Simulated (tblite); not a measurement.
**Frequency calculation, with input and output: C$_{3}$F$_{6}$ (charge +1)**

System: C$_{3}$F$_{6}$, charge +1, multiplicity 2, SMILES F[C](F)C(=[F+])C(F)(F)F.
Method: GFN2-xTB harmonic vibrations, gas phase (tblite 0.8.0).

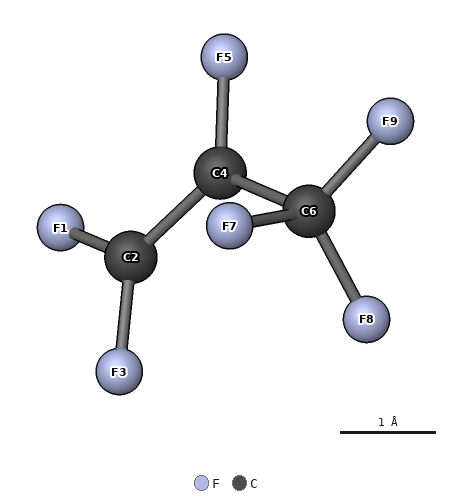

Figure 1. The structure as given in the input (ball-and-stick view, seen at a tilt; atoms are numbered from 1 in the order of the input). Bond lengths as drawn: C–C 1.41 to 1.57 Å and C–F 1.27 to 1.34 Å.

## Input
```
{"job": {"kind": "ir", "xc": "GFN2-xTB", "basis": "xTB"}, "charge": 1, "multiplicity": 2}
F      0.138584     2.422710    -0.934322
C     -0.288785     1.345867    -0.407053
F     -1.521809     1.357085    -0.091835
C      0.517061     0.199390    -0.252256
F      1.769553     0.257704    -0.531759
C     -0.024856    -1.139824     0.373078
F     -0.261689    -0.836852     1.653605
F     -1.147289    -1.504117    -0.199818
F      0.872654    -2.079206     0.290782
```

The first line tells a small driver script what to run in tblite; the rest is the geometry in Å.

Hardware: 1 CPU thread, shared host.

Launch command:
```bash
OMP_NUM_THREADS=1 python <driver script> task.json out
```

## Log
```
mode    cm-1     km/mol
  1      23.7      0.18
  2      90.7      1.80
  3     106.5      5.26
  4     145.8     14.66
  5     220.9      2.80
  6     317.0      8.46
  7     334.4      4.76
  8     392.7     48.22
  9     449.3     12.44
 10     461.7     17.79
 11     540.4      1.90
 12     601.4     56.95
 13     621.7     12.08
 14     712.3     27.15
 15     942.8     77.55
 16    1034.9    105.90
 17    1085.1    260.71
 18    1181.3    148.91
 19    1308.0    289.09
 20    1391.7    258.15
 21    1487.1    273.69
ZPE 80.446  H(298)-E 105.894  G(298)-E -11.110 kJ/mol  S 392.44 J/(mol K)
```

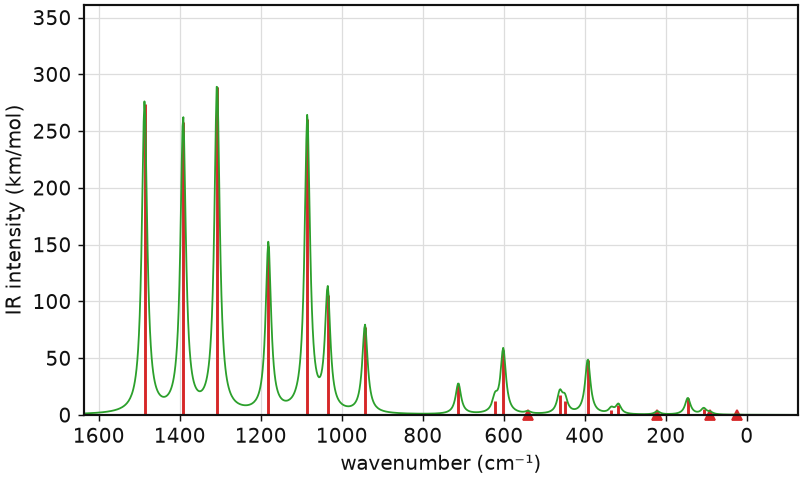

Figure 2. Harmonic infrared spectrum, unscaled: sticks (degenerate modes added up, dark ones marked on the axis) with a Lorentzian envelope of 16 cm⁻¹ full width, scaled to the tallest stick. 21 modes from 24 to 1487 cm⁻¹, none imaginary. The strongest line is at 1308 cm⁻¹ (289 km/mol).

## Summary

```csv
quantity,value
outcome,converged
total energy,−929.2647 eV
zero-point energy,19.2270 kcal/mol
peak memory,0.53 GiB
```

Run time: the GFN2-xTB harmonic vibrations run behind this (9 atoms in its input) took 0.26 s of wall time on one thread of Arm Neoverse V1. The machine was shared with other jobs.
